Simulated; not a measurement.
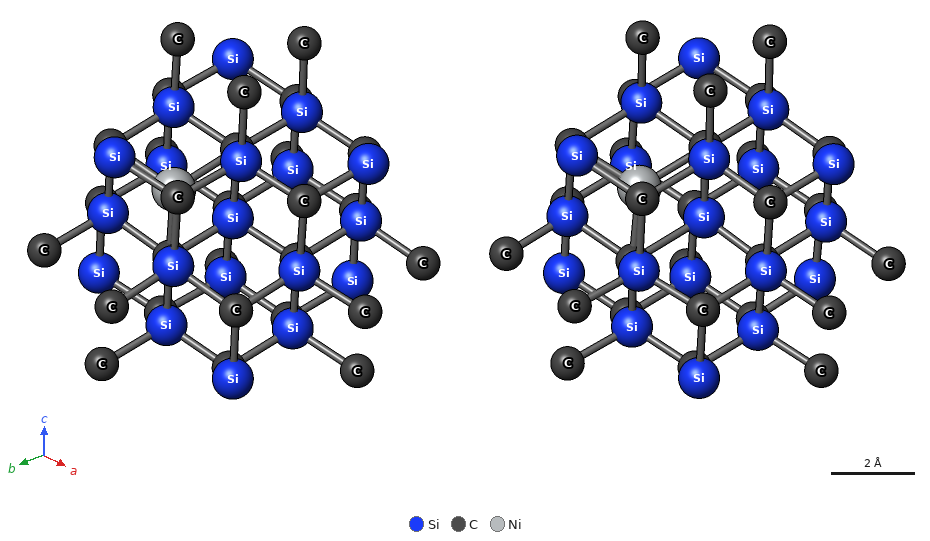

Two geometries of a defect cell of composition Si32C32Ni (cell charge +2), drawn at one scale. One is the start of a relaxation, the other its converged end. Style: ball-and-stick. Shown: the atoms within 5.0 Å of the atom that moves most (axes of the cell of the calculation (origin shifted)), from a free direction.

These are results of DFT, PBEsol, PAW, plane waves, not measurements. Settings: plane-wave cutoff 420 eV; k-point mesh 1 × 1 × 1; mesh shifted by (0.25, 0.25, 0.25); no spin polarisation; atoms relaxed in a fixed cell; force threshold 0.03 eV/Å; at most 80 steps.

**Which one is relaxed?**

The right one is the relaxed one. The atoms of the start lie slightly off their symmetric places, so part of the fall in energy undoes that. Over 13 geometry steps the energy falls by 2.541 eV per cell of the calculation. Largest force component: 4.6 eV/Å at the start, 0.013 eV/Å at the end. The largest moves, 0.18 Å, are those of Si atoms. By element the largest moves are Si 0.18 Å, Ni 0.17 Å, C 0.11 Å. The lattice vectors keep their values. Near-neighbour distances that change, for instance: Ni–Si 2.115 → 2.375 Å, C–Si 1.894 → 2.142 Å, C–Si 1.884 → 2.091 Å, C–Ni 1.904 → 2.093 Å. Bond angles that change, for instance: Si–C–Ni 178.7° → 169.4°, C–Ni–C 111.3° → 102.7°, C–Si–C 106.0° → 114.3°. Cost: 57 s on 7 threads of Arm Neoverse-V2, peak memory 1.3 GiB.

Limits of the set-up: an element that often carries a moment was run without spin polarisation; the cell is charged, on a uniform background, and energies carry no finite-size correction.
